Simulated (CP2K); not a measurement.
**IPEA1-xTB run of GeN2H5 (SMILES [NH][GeH2][NH2])**

What is the energy change on altering one bond length of GeN2H5 at IPEA1-xTB? 

The calculation is run with CP2K 2026.2.

5 further runs of the same task are left out: 5 set aside as unsound or not needed.

## Step 1: The molecule

GeN2H5: 8 atoms, total charge 0, spin state doublet. As SMILES, `[NH][GeH2][NH2]`. The shape is that of a PBE0-D4/def2-TZVP optimisation. This is one conformer, not always the lowest.

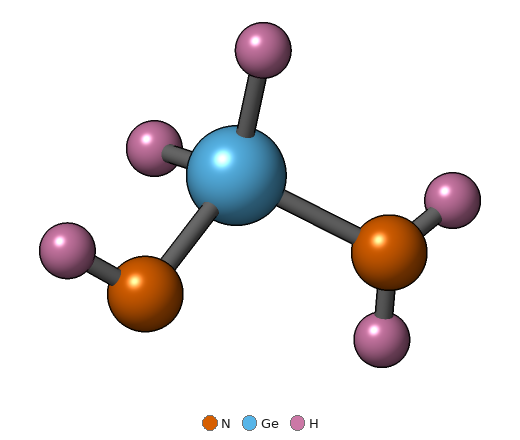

The structure, seen from a chosen angle (nitrogen orange, germanium blue, hydrogen pink).

## Step 2: A single-point energy at IPEA1-xTB

gas.inp reads:

```
&GLOBAL
  PROJECT_NAME gas
  RUN_TYPE ENERGY
  PRINT_LEVEL MEDIUM
&END GLOBAL
&FORCE_EVAL
  METHOD QUICKSTEP
  &DFT
    MULTIPLICITY 2
    UKS T
    &QS
      METHOD XTB
      EPS_DEFAULT 1.0E-10
      &XTB
        GFN_TYPE TBLITE
        &TBLITE
          METHOD IPEA1
        &END TBLITE
        CHECK_ATOMIC_CHARGES F
      &END XTB
    &END QS
    &POISSON
      PERIODIC NONE
      POISSON_SOLVER ANALYTIC
    &END POISSON
    &SCF
      SCF_GUESS ATOMIC
      EPS_SCF 1.0E-07
      MAX_SCF 150
      ADDED_MOS 4
      &DIAGONALIZATION
        ALGORITHM STANDARD
      &END DIAGONALIZATION
      &MIXING
        METHOD DIRECT_P_MIXING
        ALPHA 0.4
      &END MIXING
    &END SCF
    &PRINT
      &MOMENTS
        PERIODIC F
        REFERENCE COM
        MAX_MOMENT 1
      &END MOMENTS
      &MO ON
        ENERGIES T
        OCCUPATION_NUMBERS T
        NDIGITS 6
        &EACH
          QS_SCF 0
        &END EACH
        ADD_LAST NUMERIC
      &END MO
      &HIRSHFELD OFF
      &END HIRSHFELD
    &END PRINT
  &END DFT
  &SUBSYS
    ! box in angstrom
    &CELL
      ABC 12 11.6 10.8
      PERIODIC NONE
    &END CELL
    &COORD
      N     -1.696200    -0.133000    -0.510200
      Ge     0.044800     0.440000    -0.185400
      N      0.758300    -0.869000     0.874100
      H     -2.241700     0.643600    -0.898100
      H      0.698700     0.607500    -1.583100
      H      0.135600     1.765700     0.595000
      H      0.680200    -1.798300     0.484200
      H      1.712300    -0.713500     1.167600
    &END COORD
    &TOPOLOGY
      &CENTER_COORDINATES
      &END CENTER_COORDINATES
    &END TOPOLOGY
  &END SUBSYS
&END FORCE_EVAL
```

The run is started by

```bash
OMP_NUM_THREADS=1 cp2k.psmp -i gas.inp -o gas.out
```

Log:

```text
CP2K| version string:                                       CP2K version 2026.2
[...]
 GLOBAL| Method name                                                        CP2K
[...]
 GLOBAL| Run type                                                         ENERGY
[...]
                             - Atoms:                                          8
[...]
                             - Spherical basis functions:                     29
[...]
 Number of electrons:                                                         10
[...]
  *** SCF run converged in    25 steps ***
[...]
  Fermi energy:                                                -0.44097609443350
[...]
 TB_DIPOLE| Moment [Debye]          1.09899247      -0.16397826      -0.16892761
 TB_DIPOLE| Derivative [a.u.]       0.00000000       0.00000000       0.00000000
[...]
 ENERGY| Total FORCE_EVAL ( QS ) energy [hartree]            -12.563935826575390
[...]
```

Wall time 0.91 s (1 thread of AMD EPYC 9R45 (Zen 5), shared host); peak memory 0.19 GiB.

## Step 3: The distorted shape, same level

Changes to gas.inp since step 2:

```diff
@@ -1,3 +1,3 @@
 &GLOBAL
-  PROJECT_NAME gas
+  PROJECT gas
   RUN_TYPE ENERGY
@@ -5,2 +5,3 @@
 &END GLOBAL
+
 &FORCE_EVAL
@@ -9,3 +10,3 @@
     MULTIPLICITY 2
-    UKS T
+    SPIN_POLARIZED T
     &QS
@@ -58,5 +59,4 @@
   &SUBSYS
-    ! box in angstrom
     &CELL
-      ABC 12 11.6 10.8
+      ABC 12.1 11.6 10.8
       PERIODIC NONE
@@ -64,6 +64,6 @@
     &COORD
-      N     -1.696200    -0.133000    -0.510200
+      N     -1.870330    -0.190310    -0.542686
       Ge     0.044800     0.440000    -0.185400
       N      0.758300    -0.869000     0.874100
-      H     -2.241700     0.643600    -0.898100
+      H     -2.415830     0.586290    -0.930586
       H      0.698700     0.607500    -1.583100
```

The run is started by

```bash
OMP_NUM_THREADS=1 cp2k.psmp gas.inp > gas.out
```

Log:

```text
CP2K| version string:                                       CP2K version 2026.2
[...]
 GLOBAL| Method name                                                        CP2K
[...]
 GLOBAL| Run type                                                         ENERGY
[...]
                             - Atoms:                                          8
[...]
                             - Spherical basis functions:                     29
[...]
 Number of electrons:                                                         10
[...]
  *** SCF run converged in    23 steps ***
[...]
  Fermi energy:                                                -0.44016194462541
[...]
 TB_DIPOLE| Moment [Debye]          1.20015428      -0.18821528      -0.03150436
 TB_DIPOLE| Derivative [a.u.]       0.00000000       0.00000000       0.00000000
[...]
 ENERGY| Total FORCE_EVAL ( QS ) energy [hartree]            -12.548629824015288
[...]
```

It took 0.88 s on 1 thread of AMD EPYC 9R45 (Zen 5), shared host; peak memory 0.19 GiB.

## Step 4: Outcome

Level: IPEA1-xTB.

```
                                                          quantity         value
                                         first shape: total energy  -12.56394 Eh
            first shape: dipole moment (from atomic charges alone)        1.12 D
                   first shape: HOMO energy (highest over α and β)     -12.25 eV
                    first shape: LUMO energy (lowest over α and β)     -11.75 eV
                                     distorted shape: total energy  -12.54863 Eh
        distorted shape: dipole moment (from atomic charges alone)        1.22 D
               distorted shape: HOMO energy (highest over α and β)     -12.27 eV
                distorted shape: LUMO energy (lowest over α and β)     -11.68 eV
energy change with the N1–Ge2 bond stretched from 1.861 to 2.048 Å      0.416 eV
```

With the N1–Ge2 bond stretched from 1.861 to 2.048 Å the energy rises by 0.42 eV (40.2 kJ/mol). The first shape isn't relaxed at this level, so the change isn't measured from a minimum. The dipole (first shape) comes from point charges on the atoms alone, without atomic dipoles, so it is partial. The dipole (distorted shape) comes from point charges on the atoms alone, without atomic dipoles, so it is partial.
